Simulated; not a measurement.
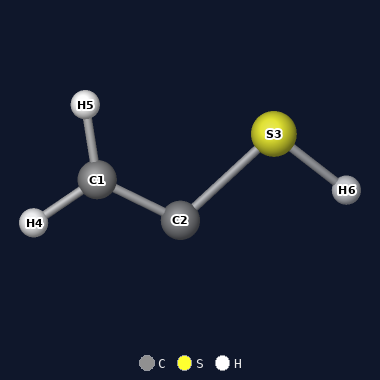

The system is C2H3S, SMILES C=[C-]S, charge −1; the picture shows the reference structure. 
- First axis: dihedral H4–C1–C2–S3. Second axis: dihedral C1–C2–S3–H6.
- Nothing is relaxed (all other coordinates rigid).
- Grid: 9 × 9 points; 45 points were computed and 36 follow by symmetry.
- Points are written as (first, second).
- Energies: kJ/mol, counted from the lowest grid point.
- Energies and slopes of some neighbouring points disagree (a jump in structure or state, or too coarse a mesh). The dihedral twists a double bond; near 90° a spin-restricted reference is unreliable.
- The calculation used an electronic-structure code, RKS wB97X-V/def2-SVPD.

Its coordinates:

```xyz
6

C    -0.3953    0.1298   -0.9596
C    -0.5645   -0.0076    0.3781
S     1.0491   -0.1965    1.2084
H    -1.2800    0.2539   -1.6032
H     0.5729    0.1315   -1.5033
H     0.6179   -0.3112    2.4796
```

Range: dihedral H4–C1–C2–S3 from −180 to 140°; dihedral C1–C2–S3–H6 from −180 to 140°.

> What will the energy surface look like?

The lowest grid point is at (−180°, −180°). Some other grid points that lie below all their computed neighbours, which need not make them true minima: (−180°, −20°) (4.8 kJ/mol higher); (−20°, −180°) (21 kJ/mol higher); (−20°, 20°) (24 kJ/mol higher). The highest grid point, (−100°, 100°), lies 289 kJ/mol above the lowest.

```
dihedral C1–C2–S3–H6 ↓, dihedral H4–C1–C2–S3 →  −180  −140  −100  −60  −20  20   60  100  140
                                           140    10    83   268  150   27  36  168  256   69
                                           100    28   100   289  175   47  52  187  277   92
                                            60    24    92   287  166   45  45  177  263   87
                                            20     5    70   257  144   24  26  152  243   66
                                           −20     5    66   243  152   26  24  144  257   70
                                           −60    24    87   263  177   45  45  166  287   92
                                          −100    28    92   277  187   52  47  175  289  100
                                          −140    10    69   256  168   36  27  150  268   83
                                          −180     0    62   243  143   21  21  143  243   62
```

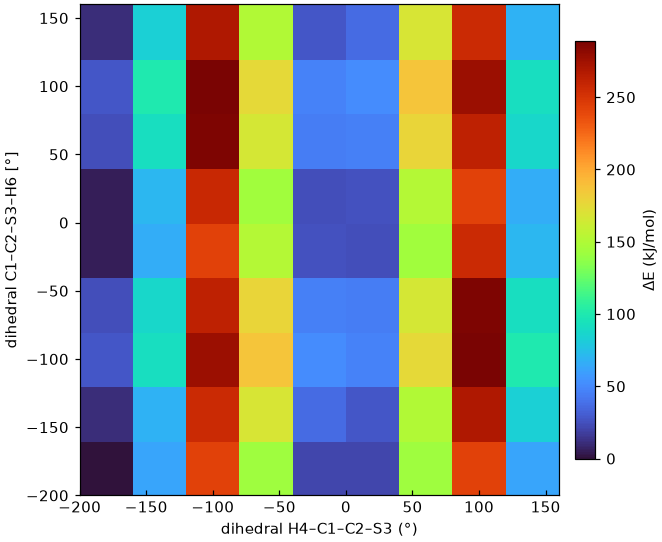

In the figure: one coloured cell a grid point.

Each point was launched as `dft run input.yaml --threads 1 --pin off --max-ram 2560MiB --backend cpu --events-out ev --progress --plain --runs-dir out`. The whole map (45 points run) took 6.1 min on 1 thread of Arm Neoverse V2, on a shared host.
